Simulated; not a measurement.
# Lattice dynamics of LaP (model cell, started as CsCl type), part 2 of 2

Aim: the phonons of LaP (model cell, started as CsCl type) at a cell relaxed beforehand at this level. After the zone centre comes a 4×4×4 q mesh on a 12×12×12 k mesh.

DFT PBE, scalar-relativistic, plane waves, PAW.

So far. Step 2 (Zone-centre response): Before it was imposed, the acoustic sum rule was missed by 1.2e-4 eV/Å². Small misses are needed for a sound result but don't prove that mesh and cutoff are converged. The lowest optical mode is real, 88.8 cm⁻¹.

The structure was built from a prototype and need not be the compound's stable phase.

## Step 3: Phonons on a q mesh (continued)

Interpolated from a 4×4×4 q mesh. Phonon branches along the path, in cm⁻¹:

```csv
point,branch 1,branch 2,branch 3,branch 4,branch 5,branch 6
Γ,0,0,0,89,89,89
X,-63,-63,133,149,149,269
M,-73,73,108,108,219,219
Γ,0,0,0,89,89,89
R,106,106,106,218,218,218
X,-63,-63,133,149,149,269
jump to R,106,106,106,218,218,218
M,-73,73,108,108,219,219
```

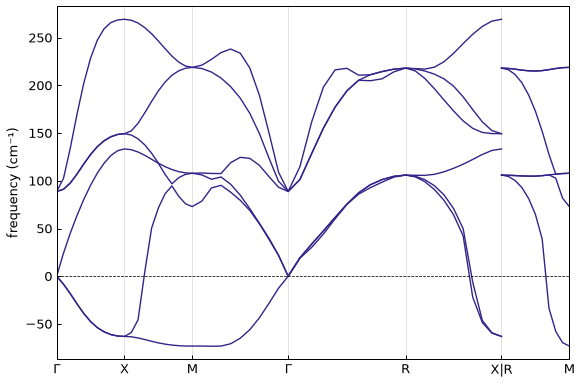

Phonon branches along the path.

The phonon density of states has structure finer than the step of the table below, so its rows give means over 20 cm⁻¹, whole bins alone (the curve runs from -72.5 to 272 cm⁻¹). Peaks (cm⁻¹: height): -62.5: 0.0214, 107.5: 0.0631, 217.5: 0.0374.

Tetrahedra on a 20×20×20 mesh, mean over bins of 5 cm-1. Interpolated from a 4×4×4 q mesh. Phonon density of states against wavenumber; means over each step:

```
wavenumber (cm⁻¹)  phonon density of states (1/cm⁻¹/cell)
              -60                                  0.0181
              -40                                  0.0114
              -20                                 0.00621
                0                                 0.00495
               20                                 0.00553
               40                                 0.00829
               60                                  0.0138
               80                                  0.0212
              100                                  0.0443
              120                                  0.0283
              140                                  0.0210
              160                                  0.0177
              180                                  0.0173
              200                                  0.0223
              220                                  0.0301
              240                                  0.0197
              260                                 0.00726
```

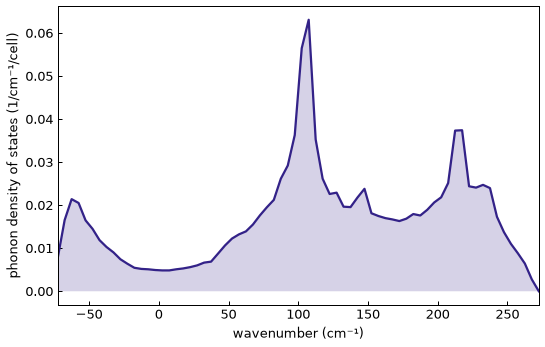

Phonon density of states against wavenumber.

The partial phonon density of states has structure finer than the step of the table below, so its rows give means over 25 cm⁻¹, whole bins alone (the curve runs from -83.4 to 287 cm⁻¹). Peaks (cm⁻¹: height): La -64.7: 0.0240, -39.1: 0.0175, 51.8: 0.0190, 77.4: 0.0294, 105.4: 0.0570; P 154.3: 0.0231, 182.2: 0.0301, 198.6: 0.0303, 214.9: 0.0395, 233.5: 0.0299.

Phonopy on the run's constants, 15x15x15 mesh, Gaussian sigma 2.6 cm-1. Interpolated from a 4×4×4 q mesh. The partial phonon density of states by wavenumber; means over each step; values in 1/cm⁻¹/cell:

```
wavenumber (cm⁻¹)       La        P
              -50   0.0154   2.5e-4
              -25  0.00876   2.0e-4
                0  0.00187   8.6e-5
               25  0.00326   1.5e-4
               50   0.0140   2.8e-4
               75   0.0169   8.2e-4
              100   0.0393  0.00454
              125   0.0106   0.0140
              150   5.1e-4   0.0192
              175   4.3e-4   0.0169
              200   5.4e-4   0.0217
              225   4.5e-4   0.0276
              250   1.2e-4   0.0127
```

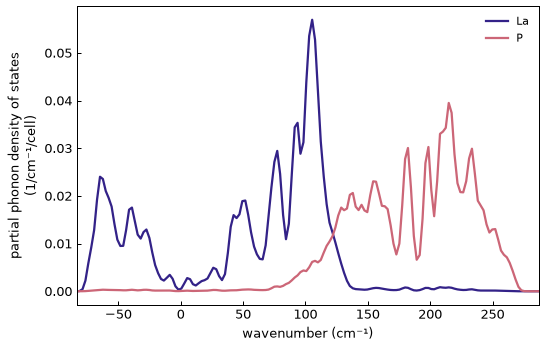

Partial phonon density of states against wavenumber.

Second derivatives of the energy by pair, one row for each kind of neighbour of each atom listed. Each entry sums the pair over the periodic images of the supercell that the q mesh stands for, and in a polar crystal it holds the long-range dipole part too. Force constants by pair, by row:

```
atom  neighbour  distance (Å)  third of the trace (eV/Å²)  along the pair's line (eV/Å²)
 La1     itself             0                       2.924                              –
 La1          P         3.154                     -0.2537                        -0.5568
 La1         La         3.641                     -0.4407                         -2.125
 La1         La          5.15                      0.0452                         0.0363
 La1          P         6.039                      0.0509                           0.14
 La1         La         6.307                      0.0117                         0.0035
 La1         La         7.283                     -0.0887                        -0.3359
  P2     itself             0                       4.174                              –
  P2         La         3.154                     -0.2537                        -0.5568
  P2          P         3.641                     -0.2039                         -1.101
  P2          P          5.15                     -0.0558                        -0.1768
  P2         La         6.039                      0.0509                           0.14
  P2          P         6.307                     -0.1073                        -0.3293
  P2          P         7.283                     -0.1231                        -0.3046
```

Symmetry leaves 10 wavevectors to solve. The lowest mode among them, the acoustic zeros apart, lies at q = (0, -0.5, -0.5) and is imaginary, 73.2i cm⁻¹, so the energy falls along it.

## Step 4: Outcome

```
space group (within 0.01 Å)                             : Pm-3m
volume per atom                                         : 24.1 Å³
electronic character                                    : no gap on this mesh
highest optical mode at the zone centre (no LO-TO term) : 88.8 cm⁻¹
lowest optical zone-centre mode                         : 88.8 cm⁻¹
lowest mode on the q mesh (acoustic modes at Γ apart)   : -73.2 cm⁻¹
highest frequency on the path or at a solved wavevector : 269 cm⁻¹
imaginary modes on the 4×4×4 q mesh                     : yes
```

Modes are clearly imaginary (beyond 10i cm⁻¹) at 5 of the 10 irreducible wavevectors, most at q = (0, -0.5, -0.5) (73.2i cm⁻¹), so this structure is not a minimum of the energy. The optical modes at Γ form one degenerate level at 89 cm⁻¹. The highest mode in this list at Γ, 88.8 cm⁻¹, is mostly motion of P (82 % of the kinetic energy). With no gap, or one that is small against the smearing, the frequencies hang on the k mesh and the smearing, most of all near Kohn anomalies. A semilocal functional can close a gap that the real compound would have, so the metallic treatment may be an artefact of the level. Spin-orbit coupling is left out, which can matter for the heavy elements here. A phonon run warned that its eigensolver left some bands unconverged in a pass. The starting cell was built on a prototype and not taken from a measurement, so the phase need not exist. These are harmonic frequencies at zero temperature: anharmonic shifts, linewidths and thermal expansion are left out.

What the underlying runs cost (DFPT phonons, PBE, LaP, 2 atoms, k-mesh 12×12×12, cutoff 420 eV), all on 4 threads of Arm Neoverse V2, shared host:

| q-mesh | wall time |
| --- | --- |
| – | 8.6 s |
| 4×4×4 | 4.2 min |

[Logs are printed without paths, hosts, clocks, repeated set-up lines and the standing remarks that a program may print on its own settings, such as how far it seeks lower states.]

[Hosts, paths, dates, database ids (printed as entryN), source tags and the programs' standing remarks are cut or masked in the printed files.]
